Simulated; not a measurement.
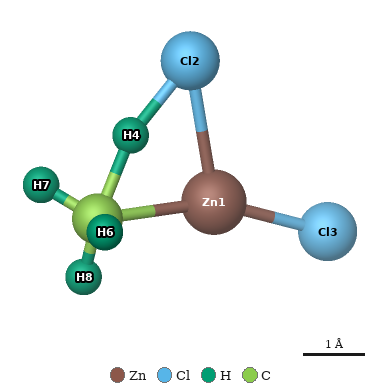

Starting structure of CH₄Cl₂Zn. A ball-and-stick model, seen from a free direction.

The reaction that was planned forms Zn1–C5, Cl2–H4 and breaks Zn1–Cl2, H4–C5 (atoms numbered from 1 in input order).

These are results of RKS PBE0-D4/def2-SVP, not measurements.

Input file:
```yaml
crystal:
  periodic: [false, false, false]
  atoms:
    - {symbol: Zn, position_ang: [-0.711800, 0.212100, -1.014700]}
    - {symbol: Cl, position_ang: [-0.695800, -2.141900, -0.322500]}
    - {symbol: Cl, position_ang: [-2.028000, 0.792300, -2.595000]}
    - {symbol: H, position_ang: [0.121000, -0.963700, 0.364100]}
    - {symbol: C, position_ang: [0.633700, 0.384800, 0.681900]}
    - {symbol: H, position_ang: [0.095500, 0.579100, 1.605500]}
    - {symbol: H, position_ang: [1.520600, -0.204500, 0.912200]}
    - {symbol: H, position_ang: [1.064700, 1.341700, 0.368500]}
basis:
  gaussian: {orbitals: def2-SVP}
hamiltonian: {xc: pbe0, dispersion: d4}
relax: {f_tol: 0.04, max_steps: 150, escape_saddle: false, constraints: [{distance: [0, 4]}, {distance: [1, 3]}, {distance: [0, 1]}, {distance: [3, 4]}]}
```

Run as
```bash
dft run in.yaml --threads 8 --pin off --events-out ev --progress --plain --max-ram 19148MiB
```

Q: Where does the constrained relaxation end?

A: After 11 accepted moves (13 points after the start) the energy has fallen by 4.79 kcal/mol. Largest force component left free by the constraints: 0.59 eV/Å at the start, 0.022 eV/Å at the end. The line search rejected the trial steps at points 5, 10 of the run, counted from 0. The forces were under the threshold at step 4 (counted from 0), but the run went on from there. The largest move after the best rigid fit is that of H6, 0.52 Å. By element the largest moves are H 0.52 Å, Cl 0.43 Å, Zn 0.24 Å, C 0.04 Å. Near-neighbour distances that change, for instance: Zn1–Cl3 2.137 → 2.111 Å, C5–H6 1.086 → 1.102 Å, C5–H8 1.095 → 1.102 Å. Among the angles between lasting bonds that change: Cl3–Zn1–C5 159.6° → 140.4°, Cl2–Zn1–Cl3 118.2° → 137.1°, Zn1–C5–H6 111.8° → 97.7°. Cost: 32 s on 8 threads of Intel Xeon @ 2.50GHz, on a shared host.

History of the run:

| step | E − E(0), kcal/mol | largest force component, eV/Å | note |
| --- | --- | --- | --- |
| 0 | 0.00 | 0.5918 |  |
| 1 | -2.88 | 0.1840 |  |
| 2 | -4.10 | 0.3880 |  |
| 3 | -4.41 | 0.1707 |  |
| 4 | -4.57 | 0.0370 |  |
| 5 | -4.28 | 0.5006 | rejected |
| 6 | -4.65 | 0.0464 |  |
| 7 | -4.68 | 0.1620 |  |
| 8 | -4.73 | 0.0683 |  |
| 9 | -4.76 | 0.0068 |  |
| 10 | -4.71 | 0.1847 | rejected |
| 11 | -4.77 | 0.0436 |  |
| 12 | -4.78 | 0.0765 |  |
| 13 | -4.79 | 0.0217 |  |

The structure at the end:

```xyz
8

Zn   -0.8370    0.0280   -0.9311
Cl   -0.3455   -2.3203   -0.4168
Cl   -2.0600    1.0927   -2.2835
H     0.2129   -0.9763    0.2224
C     0.5916    0.3807    0.6668
H    -0.0625    0.9805    1.3203
H     1.2352   -0.2214    1.3313
H     1.2652    1.0360    0.0906
```

The end point in the same view:

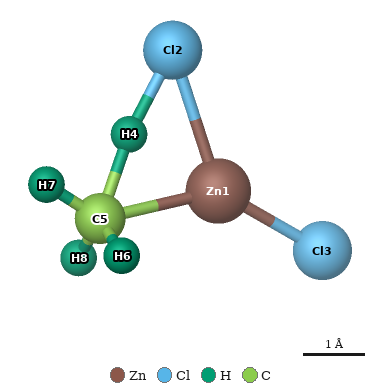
